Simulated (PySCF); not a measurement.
# C6H15Al (SMILES C[CH2][Al]([CH2]C)[CH2]C): what the fields show

The calculation's input:

```
{"job": {"kind": "sp", "xc": "wB97X", "basis": "ma-def2-SVP", "d3": "d3bj", "grid": 2}, "charge": 0, "multiplicity": 1}
C     -1.070645     2.718701     0.602523
C     -1.287307     1.488903    -0.279409
Al     0.012488     0.015071    -0.114050
C     -0.252428    -1.654083    -1.129648
C     -1.486840    -1.745081    -2.027013
C      1.590365     0.212619     1.052688
C      2.504449    -1.003951     1.202429
H     -1.831917     3.500059     0.437777
H     -0.088593     3.186099     0.422737
H     -1.102345     2.464335     1.674795
H     -2.295850     1.064883    -0.107526
H     -1.308910     1.783672    -1.347577
H      0.666915    -1.825376    -1.723713
H     -0.247183    -2.487451    -0.399644
H     -1.553455    -2.707669    -2.562046
H     -2.421185    -1.634283    -1.452603
H     -1.497042    -0.952672    -2.793425
H      1.233776     0.550668     2.045154
H      2.167837     1.079940     0.675066
H      1.967923    -1.871177     1.621422
H      3.364944    -0.811105     1.865437
H      2.915042    -1.331293     0.233180
```

Run with:

```sh
OMP_NUM_THREADS=1 python redox_run.py task.json out
```

Geometry: PBE0-D3(BJ)/ma-def2-SVP.

Computed with DFT single point, gas phase, functional wB97X in PySCF 2.14.0, density-fitted response routines.

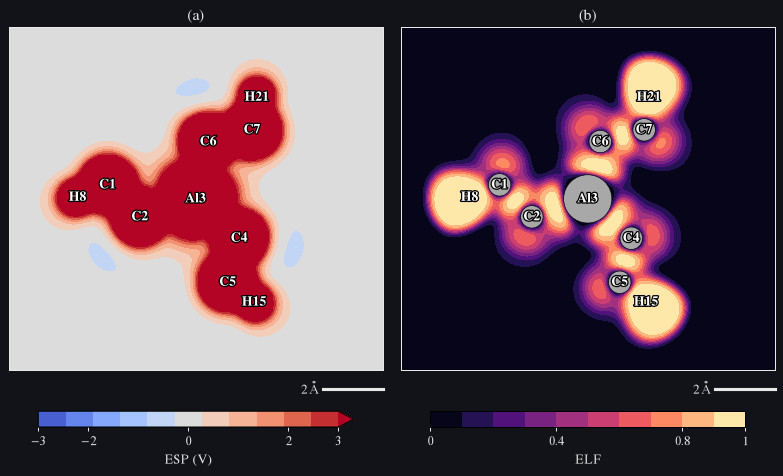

Figure 1. (a) molecular electrostatic potential; (b) ELF on the plane of atoms C2, Al3 and C4. Grey discs cover the atomic cores in the ELF map.

Question: What does the map show?

Answer: Atoms in the plane: C, Al and H.
C–C (1.53 Å): the ELF peaks at about 0.95 between the atoms: localised, covalent bonding.
C–Al (1.97 Å): the ELF peaks at about 0.95 between the atoms, as expected for a polar covalent bond.
C–H (1.10 Å): the ELF climbs to about 1 towards the hydrogen, as it does in any bond to H (a covalent bond by its length).
In this plane, outside the dense part of the molecule, the potential is most negative (−0.3 V) near C4 and C6.

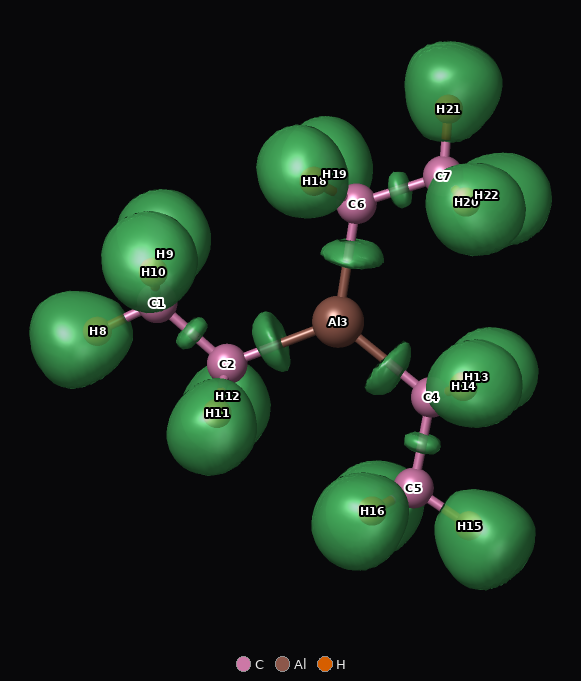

Figure 2. Isosurface of the ELF at 0.9 (green), seen across its widest extent. Only the valence region is drawn (cores and ρ < 0.01 e/Å³ removed).

Question: Describe the localisation domains.

Answer: The ELF exceeds this value in three regions between bonded Al–C atoms (shared pairs), three regions between bonded C–C atoms (shared pairs) and 15 regions around hydrogen nuclei.

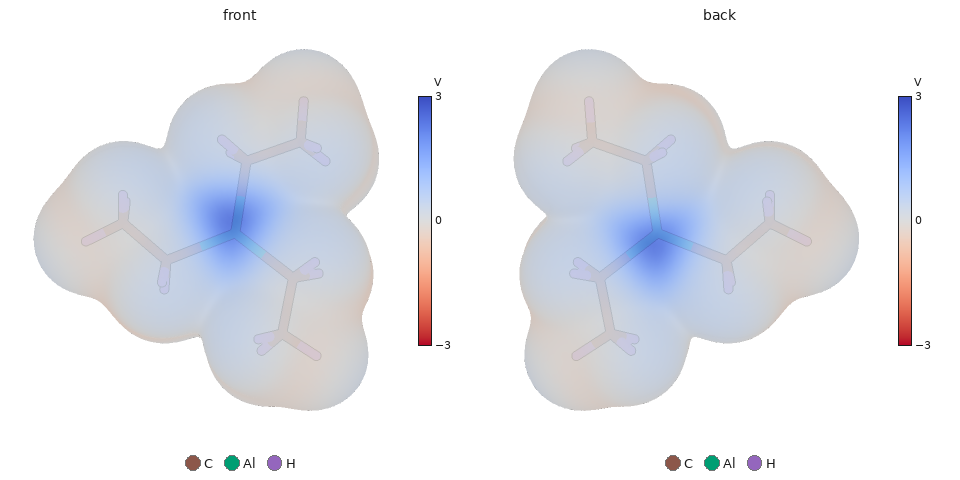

Figure 3. The molecular electrostatic potential painted on the density surface at 0.001 e/bohr³, seen from the front and from behind; the colour scale runs from red (negative) to blue (positive).

Question: Where is the surface potential most negative and most positive?

Answer: The most negative region (about −0.3 V) lies over C2, C4 and C6, the most positive (about +2.2 V) over Al3.

Time and hardware: the PySCF run behind this (22 atoms in its input) needed 22 s of wall time on one thread of Arm Neoverse V1, with a peak memory of 1 GiB. The host was shared, so the time is rough.
